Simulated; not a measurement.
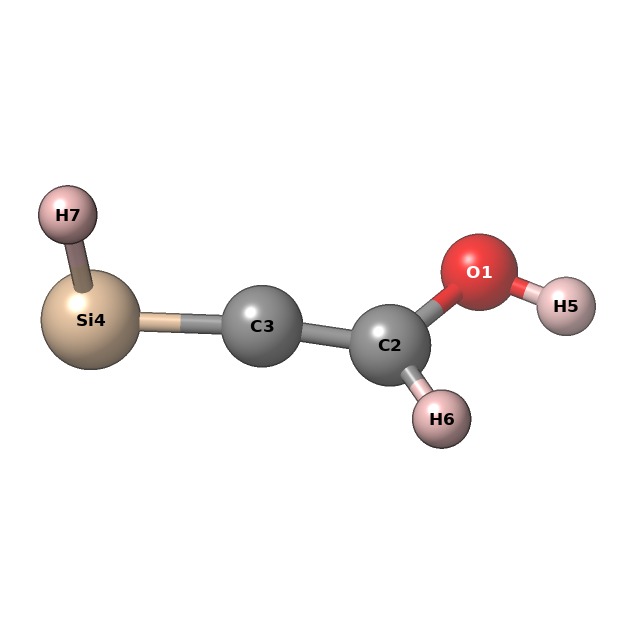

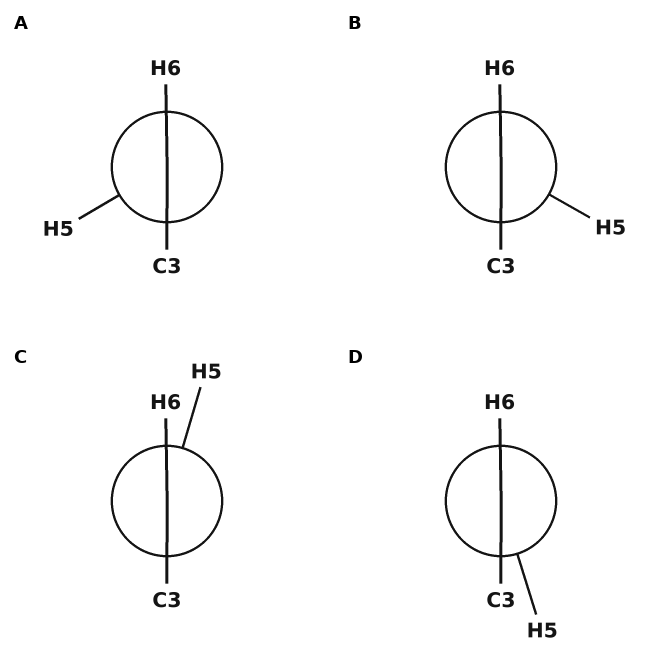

Distant atoms are faded towards the background colour. Bonds that would overlap in a projection are set slightly apart. State: charge −1, singlet. The computed structure is the end point of a PBE0-D4/def2-TZVPD optimisation. No frequency run is at hand to confirm it as a minimum.

**Which Newman projection shows the view along C2–O1, with C2 in front?**

C. The torsion angle C3–C2–O1–H5 is 180°, antiperiplanar (anti).

A run of the PBE0-D4/def2-TZVPD calculation behind this (7 atoms in its input) took 92 s of wall time on 2 threads of Intel Xeon Platinum 8259CL. The host was shared with other jobs. The program was a development build.
